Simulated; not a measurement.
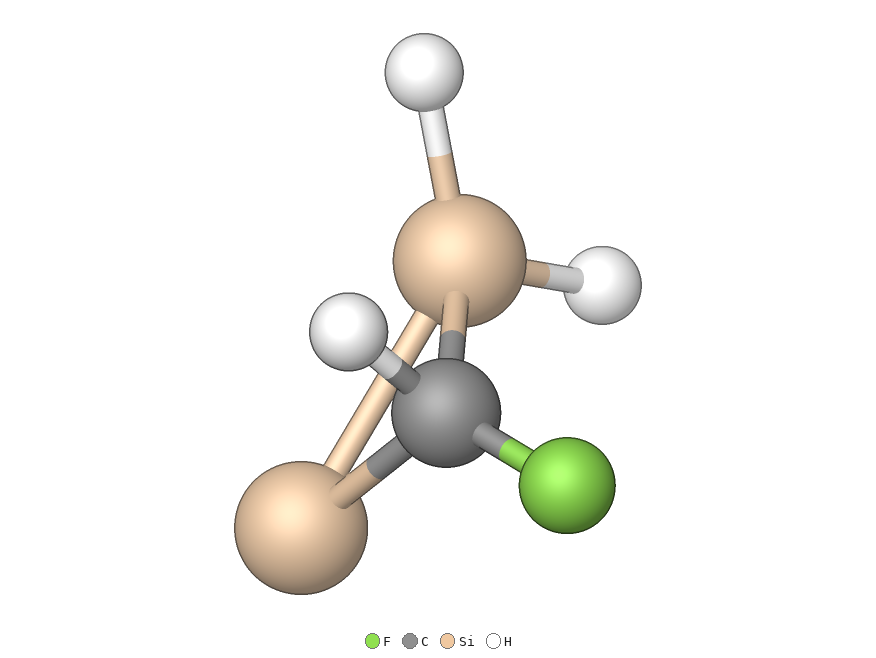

Computed geometry: PBE0-D4/def2-TZVP optimisation. No frequency run is at hand to confirm it as a minimum. Level of theory: RKS r2SCAN-D4/def2-TZVPP.

What does the calculation give?

The species is CH3FSi2.
- dispersion correction: −3.5 kJ/mol

Time and hardware: the r2SCAN-D4/def2-TZVPP run behind this (7 atoms in its input) took 4.2 s (wall time) on 2 threads of Arm Neoverse V1. The host was shared, so the time is rough. The program was a development build.
